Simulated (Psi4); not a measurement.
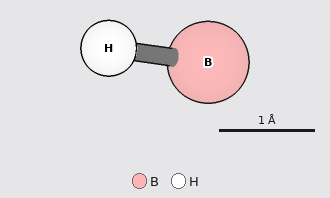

The input geometry (ball-and-stick view, seen at a tilt).

# Energy and gradient calculation of BH (part 1 of 2)

BH (borane(1)), SMILES [BH], computed with QCISD(T)/6-31++G**, RHF, ZORA (Psi4 1.11).

The input (job.py):
```python
import psi4

psi4.set_memory(1600000000)
psi4.set_num_threads(1)
psi4.core.set_output_file('run.log', False)

with open('bh.xyz') as f:
    atoms = ''.join(f.readlines()[2:])
m = psi4.geometry('0 1\n' + atoms + '')

psi4.set_options({
    'reference': 'rhf',
    'scf_type': 'pk',
    'diis': False,
    'damping_percentage': 20,
    'maxiter': 60,
    'relativistic': 'zora',
})

e_tot = psi4.gradient('qcisd(t)/6-31++G**', molecule=m)
print('gradient / Eh bohr^-1')
print(e_tot.np.round(6))
for k, v in sorted(psi4.core.scalar_variables().items()):
    print(f'{k:45s} {v:18.10f}')
```

File bh.xyz:
```
2
BH
B      0.000000     0.000000     0.000000
H      0.000000     0.000000     1.232400
```

Hardware: 1 thread of Intel Xeon (Granite Rapids), 64 GiB of memory available, shared host.

Launched with:
```bash
python job.py
```

What the program printed:
```
Psi4 1.11 release

Relativistic analytic gradients are not implemented yet, re-routing to finite differences.

   => Loading Basis Set <=

    Name: 6-31++G**
    Role: ORBITAL
    Keyword: BASIS

         ---------------------------------------------------------
                                   SCF
                              RHF Reference
                        1 Threads,   1525 MiB Core
         ---------------------------------------------------------

  ==> Geometry <==

    Molecular point group: c2v
    Full point group: C_inf_v

    Geometry (in Bohr), charge = 0, multiplicity = 1:

       Center              X                  Y                   Z               Mass
    ------------   -----------------  -----------------  -----------------  -----------------
         B            0.000000000000     0.000000000000    -0.195314697107    11.009305360000
         H            0.000000000000     0.000000000000     2.133583779907     1.007825032230

  Running in c2v symmetry.

  Rotational constants: A = ************  B =     12.02123  C =     12.02123 [cm^-1]
  Rotational constants: A = ************  B = 360387.34701  C = 360387.34701 [MHz]
  Nuclear repulsion =    2.146937725860111

  Charge       = 0
  Multiplicity = 1
  Electrons    = 6
  Nalpha       = 3
  Nbeta        = 3

  ==> Algorithm <==

  SCF Algorithm Type is PK.
  DIIS disabled.
  MOM disabled.
  Fractional occupation disabled.
  Guess Type is SAD.
  Energy threshold   = 1.00e-10
  Density threshold  = 1.00e-10
  Integral threshold = 1.00e-12

  ==> Primary Basis <==

  Basis Set: 6-31++G**
    Blend: 6-31++G**
    Number of shells: 12
    Number of basis functions: 25
    Number of Cartesian functions: 25
    Spherical Harmonics?: false
    Max angular momentum: 2

  ==> Integral Setup <==

  Using in-core PK algorithm.
   Calculation information:
      Number of atoms:                   2
      Number of AO shells:              12
      Number of primitives:             23
      Number of atomic orbitals:        25
      Number of basis functions:        25

      Integral cutoff                 1.00e-12
      Number of threads:                 1

  Performing in-core PK
  Using 105950 doubles for integral storage.
  We computed 3081 shell quartets total.
  Whereas there are 3081 unique shell quartets.

  ==> DiskJK: Disk-Based J/K Matrices <==

    J tasked:                  Yes
    K tasked:                  Yes
    wK tasked:                  No
    Memory [MiB]:             1144
    Schwarz Cutoff:          1E-12

 OEINTS: Using relativistic (ZORA) kinetic integrals.

        ____  ____  ___  ___
       /_  / / __ \/ _ \/ _ |
        / /_/ /_/ / , _/ __ |
       /___/\____/_/|_/_/ |_|
      ========================

  ==> ZORA Details <==
    Total number of grid points: 497793
    Total number of batches: 3527
    Using 1 thread(s)

  Minimum eigenvalue in the overlap matrix is 4.0550113772E-03.
  Reciprocal condition number of the overlap matrix is 8.0763516212E-04.
    Using symmetric orthogonalization.

  ==> Pre-Iterations <==

  SCF Guess: Superposition of Atomic Densities via on-the-fly atomic UHF (no occupation information).

   -------------------------
    Irrep   Nso     Nmo
   -------------------------
     A1        14      14
     A2         1       1
     B1         5       5
     B2         5       5
   -------------------------
    Total      25      25
   -------------------------

  ==> Iterations <==

                        Total Energy        Delta E     RMS |[F,P]|

   @RHF iter SAD:   -24.45883647933098   -2.44588e+01   0.00000e+00
   @RHF iter   1:   -25.12952722072727   -6.70691e-01   4.02427e-03 ADIIS
   @RHF iter   2:   -25.13380388158813   -4.27666e-03   7.14437e-04 ADIIS/DAMP=20%
   @RHF iter   3:   -25.13342833638916    3.75545e-04   3.35324e-04 ADIIS/DAMP=20%
   @RHF iter   4:   -25.13382081901591   -3.92483e-04   1.77485e-04 ADIIS/DAMP=20%
   @RHF iter   5:   -25.13394601970765   -1.25201e-04   1.19786e-04 ADIIS/DAMP=20%
   @RHF iter   6:   -25.13398581426060   -3.97946e-05   9.36256e-05 DAMP=20%
   @RHF iter   7:   -25.13396268141262    2.31328e-05   4.89453e-05 DAMP=20%
   @RHF iter   8:   -25.13399818291747   -3.55015e-05   2.18678e-05 DAMP=20%
   @RHF iter   9:   -25.13401434391793   -1.61610e-05   9.55583e-06 DAMP=20%
   @RHF iter  10:   -25.13401934111175   -4.99719e-06   4.21008e-06 DAMP=20%
   @RHF iter  11:   -25.13402050689707   -1.16579e-06   1.87469e-06 DAMP=20%
   @RHF iter  12:   -25.13402063504243   -1.28145e-07   8.40672e-07 DAMP=20%
   @RHF iter  13:   -25.13402055970196    7.53405e-08   3.78416e-07 DAMP=20%
   @RHF iter  14:   -25.13402048255102    7.71509e-08   1.70650e-07 DAMP=20%
   @RHF iter  15:   -25.13402043384764    4.87034e-08   7.70179e-08 DAMP=20%
   @RHF iter  16:   -25.13402040737075    2.64769e-08   3.47706e-08 DAMP=20%
   @RHF iter  17:   -25.13402039394538    1.34254e-08   1.56989e-08 DAMP=20%
   @RHF iter  18:   -25.13402038739365    6.55173e-09   7.08792e-09 DAMP=20%
   @RHF iter  19:   -25.13402038426943    3.12423e-09   3.20000e-09 DAMP=20%
   @RHF iter  20:   -25.13402038280164    1.46779e-09   1.44464e-09 DAMP=20%
   @RHF iter  21:   -25.13402038211894    6.82700e-10   6.52148e-10 DAMP=20%
   @RHF iter  22:   -25.13402038180363    3.15307e-10   2.94385e-10 DAMP=20%
   @RHF iter  23:   -25.13402038165875    1.44880e-10   1.32884e-10 DAMP=20%
   @RHF iter  24:   -25.13402038159245    6.63007e-11   5.99814e-11 DAMP=20%
  Energy and wave function converged.

  ==> Post-Iterations <==

    Orbital Energies [Eh]
    ---------------------

    Doubly Occupied:

       1A1    -7.687052     2A1    -0.649311     3A1    -0.345658

    Virtual:

       1B1     0.031017     1B2     0.031017     4A1     0.073610
       5A1     0.106174     6A1     0.114622     2B2     0.146833
       2B1     0.146833     7A1     0.354669     8A1     0.655494
       3B1     0.713484     3B2     0.713484     9A1     0.780405
      10A1     1.192999     4B1     1.435854     4B2     1.435854
      11A1     1.507844     1A2     1.507844    12A1     1.923556
       5B1     2.580741     5B2     2.580741    13A1     3.332419
      14A1     3.744480

    Final Occupation by Irrep:
             A1    A2    B1    B2
    DOCC [     3,    0,    0,    0 ]
    NA   [     3,    0,    0,    0 ]
    NB   [     3,    0,    0,    0 ]

  @RHF Final Energy:   -25.13402038159245

   => Energetics <=

    Nuclear Repulsion Energy =              2.1469377258601106
    One-Electron Energy =                 -37.1978738527812922
    Two-Electron Energy =                   9.9169157453287298
    Total Energy =                        -25.1340203815924497

Computation Completed

Properties will be evaluated at   0.000000,   0.000000,   0.000000 [a0]

Properties computed using the SCF density matrix

 Multipole Moments:

 ------------------------------------------------------------------------------------
     Multipole            Electronic (a.u.)      Nuclear  (a.u.)        Total (a.u.)
 ------------------------------------------------------------------------------------

 L = 1.  Multiply by 2.5417464519 to convert [e a0] to [Debye]
 Dipole X            :          0.0000000            0.0000000            0.0000000
 Dipole Y            :          0.0000000            0.0000000            0.0000000
 Dipole Z            :         -0.4754483            1.1570103            0.6815620
 Magnitude           :                                                    0.6815620

 ------------------------------------------------------------------------------------

	total time  =          1 seconds =       0.02 minutes
 MINTS: Wrapper to libmints.

   Calculation information:
      Number of threads:                 1
      Number of atoms:                   2
      Number of AO shells:              12
      Number of SO shells:              12
      Number of primitives:             23
      Number of atomic orbitals:        25
      Number of basis functions:        25

      Number of irreps:                  4
      Integral cutoff                 1.00e-12
      Number of functions per irrep: [  14    1    5    5 ]

 OEINTS: Overlap, kinetic, potential, dipole, and quadrupole integrals
         stored in file 35.

      Computing two-electron integrals...done
      Computed 13369 non-zero two-electron integrals.
        Stored in file 33.

        ==> Transform all two-electron integrals <==

	Presorting SO-basis two-electron integrals.
	Sorting File: SO Ints (nn|nn) nbuckets = 1
	Constructing frozen core operators
	Starting first half-transformation.
	Sorting half-transformed integrals.
	First half integral transformation complete.
	Starting second half-transformation.
	Two-electron integral transformation complete.

	total time  =          0 seconds =       0.00 minutes

        **********************************************************
        *                                                        *
        *                   CCSD Integral Sort                   *
        *                                                        *
        **********************************************************

        CC integral sort will use                      2.93 mb

        Number of (ab|cd) temporary files:                2
        Number of (ab|ci) temporary files:                3
        Starting temporary file number:                 270

        Initial sort........done.

        Sort (IJ|KL)........done.
        Sort (IJ|KA) 1/2....done.
        Sort (IJ|KA) 2/2....done.
        Sort (IA|JB)........done.
        Sort (IJ|AB)........done.
        Sort (IA|BC) 1/3....done.
        Sort (IA|BC) 2/3....done.
        Sort (IA|BC) 3/3....done.
        Sort (AB|CD) 1/2....done.
        Sort (AB|CD) 2/2....done.

	total time  =          0 seconds =       0.00 minutes

        *****************************************************
        *                                                   *
        *                       QCISD                       *
        *                                                   *
        *****************************************************

  ==> Input parameters <==

        Freeze core orbitals?                  no
        Use frozen natural orbitals?           no
        r_convergence:                  1.000e-07
        e_convergence:                  1.000e-08
        Number of DIIS vectors:                 8
        Number of frozen core orbitals:         0
        Number of active occupied orbitals:     3
        Number of active virtual orbitals:     22
        Number of frozen virtual orbitals:      0

  ==> Memory <==

        available memory =                           1525.88 mb
        minimum memory requirements for QCISD =         0.11 mb
        (T) algorithm:                                  0.07 mb (low-memory)
        memory requirements for QCISD(T) =              0.07 mb

  ==> Define tiling <==

        v(ab,cd) diagrams will be evaluated in   1 blocks.
        v(ab,ci) diagrams will be evaluated in   1 blocks over ov2.
        v(ab,ci) diagrams will be evaluated in   1 blocks over ov.

  Allocate cpu memory (     0.60 mb).....done.
  Initialize cpu memory..................done.

  ==> MP4(SDQ) <==

        1st-order doubles amplitudes...............done.
        MP2 energy.................................done.
        MP3 energy.................................done.
        2nd-order singles and doubles amplitudes...done.
        MP4(SD)....................................done.
        MP4(Q).....................................done.

  Begin singles and doubles quadratic ci iterations

   Iter  DIIS          Energy       d(Energy)          |d(T)|     time
      0   0 1   -0.0848850197   -0.0848850197    0.0307501985        0
      1   1 1   -0.0869874340   -0.0021024143    0.0185926202        0
      2   2 1   -0.0897655219   -0.0027780879    0.0115221765        0
      3   3 1   -0.0895590685    0.0002064534    0.0017958769        0
      4   4 1   -0.0896294124   -0.0000703438    0.0005009689        0
      5   5 1   -0.0896091851    0.0000202272    0.0001306455        0
      6   6 1   -0.0896064218    0.0000027634    0.0000338707        0
      7   7 1   -0.0896088503   -0.0000024285    0.0000119733        0
      8   8 1   -0.0896084016    0.0000004487    0.0000039022        0
      9   8 2   -0.0896082607    0.0000001409    0.0000008641        0
     10   8 3   -0.0896082573    0.0000000034    0.0000001943        0
     11   8 4   -0.0896082587   -0.0000000014    0.0000000484        0

  QCISD iterations converged!

        T1 diagnostic:                         0.012496032587
        D1 diagnostic:                         0.029347885342

        OS MP2 correlation energy:            -0.060594465350
        SS MP2 correlation energy:            -0.004156483128
        MP2 correlation energy:               -0.064750948478
      * MP2 total energy:                    -25.198771330071

        OS MP2.5 correlation energy:          -0.068286728669
        SS MP2.5 correlation energy:          -0.004390013699
        MP2.5 correlation energy:             -0.072676742368
      * MP2.5 total energy:                  -25.206697123960

        OS MP3 correlation energy:            -0.075978991987
        SS MP3 correlation energy:            -0.004623544270
        MP3 correlation energy:               -0.080602536257
      * MP3 total energy:                    -25.214622917849

        OS MP4(SDQ) correlation energy:       -0.081146968343
        SS MP4(SDQ) correlation energy:       -0.003539279312
        MP4(SDQ) correlation energy:          -0.085680593509
      * MP4(SDQ) total energy:               -25.219700975102

        OS QCISD correlation energy:          -0.085250699873
        SS QCISD correlation energy:          -0.004357558835
        QCISD correlation energy:             -0.089608258707
      * QCISD total energy:                  -25.223628640300

  Total time for QCISD iterations:       0.03 s (user)
                                         0.03 s (system)
                                            0 s (total)

  Time per iteration:                    0.00 s (user)
                                         0.00 s (system)
                                         0.00 s (total)

	total time  =          0 seconds =       0.00 minutes

        ==> Resort (ov|vv) integrals for low-memory (T) computation <==

        *******************************************************
        *                                                     *
        *                     QCISD(T)                        *
        *                                                     *
        *******************************************************

        Using low-memory algorithm.

        num_threads:                      1
        available memory:        1525.88 mb
        memory requirements:        0.07 mb

        Number of abc combinations: 2024

        Computing (T) correction...

        % complete  total time
              10.0         0 s
              20.0         0 s
              30.0         0 s
              40.0         0 s
              50.0         0 s
              60.0         0 s
              70.0         0 s
              80.0         0 s
              90.0         0 s

        (T) energy                             -0.001537524780

        QCISD(T) correlation energy            -0.091145783488
      * QCISD(T) total energy                 -25.225166165080

	total time  =          0 seconds =       0.00 minutes

    Psi4 run time: 0:00:01.42

    -----------------------------------------------------------------------
                               Psi4 1.11 release

    h
    h
    h

    -----------------------------------------------------------------------

    Memory:     1.5 GiB
    Threads:    1
                ecpint, einsums, f̶o̶r̶t̶e̶, gauxc, gcp, g̶d̶m̶a̶, geometric, g̶p̶u̶_̶d̶f̶c̶c̶,
                i̶n̶t̶e̶g̶r̶a̶t̶o̶r̶x̶x̶, i̶p̶i̶, libefp, m̶d̶i̶, m̶p̶2̶d̶, m̶r̶c̶c̶, ooo,
                o̶p̶e̶n̶f̶e̶r̶m̶i̶o̶n̶p̶s̶i̶4̶, pcmsolver, p̶s̶i̶4̶f̶o̶c̶k̶c̶i̶, p̶s̶i̶x̶a̶s̶,
                p̶y̶e̶i̶n̶s̶u̶m̶s̶, r̶e̶s̶p̶, s̶i̶m̶i̶n̶t̶, s̶n̶s̶m̶p̶2̶,
                v̶2̶r̶d̶m̶_̶c̶a̶s̶s̶c̶f̶

Relativistic analytic gradients are not implemented yet, re-routing to finite differences.

  ==> Geometry <==

    Molecular point group: c2v
    Full point group: C_inf_v

    Geometry (in Bohr), charge = 0, multiplicity = 1:

       Center              X                  Y                   Z               Mass
    ------------   -----------------  -----------------  -----------------  -----------------
         B            0.000000000000     0.000000000000    -0.195751094582    11.009305360000
         H            0.000000000000     0.000000000000     2.138350910023     1.007825032230

  Running in c2v symmetry.

  Rotational constants: A = ************  B =     11.96769  C =     11.96769 [cm^-1]
  Rotational constants: A = ************  B = 358782.27991  C = 358782.27991 [MHz]
  Nuclear repulsion =    2.142151452736429

  Charge       = 0
  Multiplicity = 1
  Electrons    = 6
  Nalpha       = 3
  Nbeta        = 3

  ==> ZORA Details <==
    Total number of grid points: 497813
    Total number of batches: 3524
    Using 1 thread(s)

  Minimum eigenvalue in the overlap matrix is 4.0856336389E-03.
  Reciprocal condition number of the overlap matrix is 8.1418378605E-04.
    Using symmetric orthogonalization.

  ==> Iterations <==
```

The Psi4 run behind this (2 atoms in its input) took 6 s of wall time on one thread of Intel Xeon 6975P-C (Granite Rapids). The machine was shared with other jobs.
